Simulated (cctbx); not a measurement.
# What bonding does to the structure factors of ZnSe

ZnSe, cubic, space group F4̄3m (No. 216), a = 5.737 Å. Static structure factors of the conventional cell, from a density by PBE in GPAW (a 450 eV cutoff and 6 × 6 × 6 k-points), are set against those of free spherical atoms at the same places. The cell and the atoms were relaxed with PBE first.

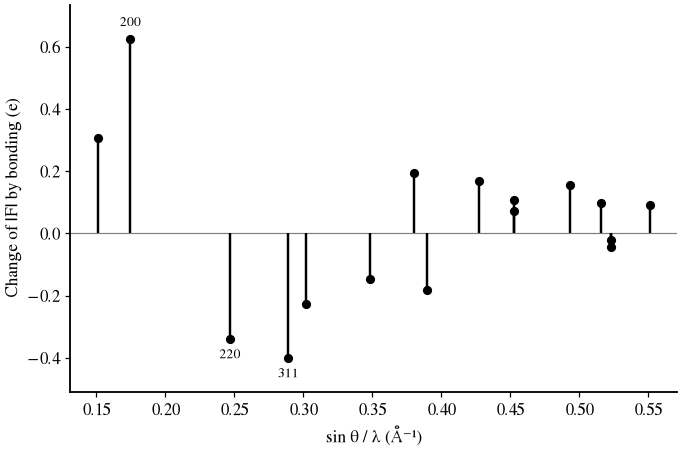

Among the reflections shown the largest change is on 200: |F| goes from 11.62 to 12.25 e, a change of +5.4 %. Past 0.35 Å⁻¹ no reflection shown changes by more than 0.20 e. The outer electrons, which bonding moves, are spread out in space, so they scatter to low angles; the compact cores rule the rest.

Unless a measurement is named, the values are calculated.

Wall times in the study that this comes from, which may hold more runs than are used here (ZnSe), on shared hosts:

| program | run | level | atoms | k-mesh | cutoff | hardware | wall time |
| --- | --- | --- | --- | --- | --- | --- | --- |
| GPAW | SCF and density | PBE | 2 | 6×6×6 | 450 eV | 4 MPI ranks of Arm Neoverse V2 | 3.8 s |
| cctbx | structure factors | – | – | – | – | 1 thread of Arm Neoverse V2 | 0.27 s |

Each time is that of one step. Some steps read the files of earlier runs, which need not all be listed here.
